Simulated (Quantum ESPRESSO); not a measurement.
# Band gap under strain: honeycomb GeS monolayer

Runs of a honeycomb GeS monolayer, by PBE in Quantum ESPRESSO; each point is a run of its own.

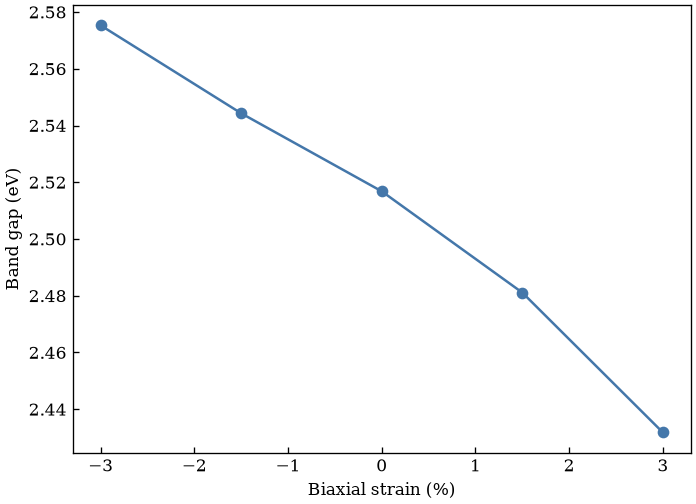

The gap is 2.52 eV in the starting cell, from which the strain counts, 2.58 eV at −3 % and 2.43 eV at +3 %. The gaps are taken between the mesh's k-points, so a finer mesh can make them a little smaller.

Unless a measurement is named, the values are calculated.

Run time: 2.4 min on 2 MPI ranks of Arm Neoverse V2, shared host (Quantum ESPRESSO, whole script of 5 runs, PBE, GeS, k-mesh 12×12×1, cutoff 40 Ry).

[This study's Quantum ESPRESSO runs used version 7.5.]
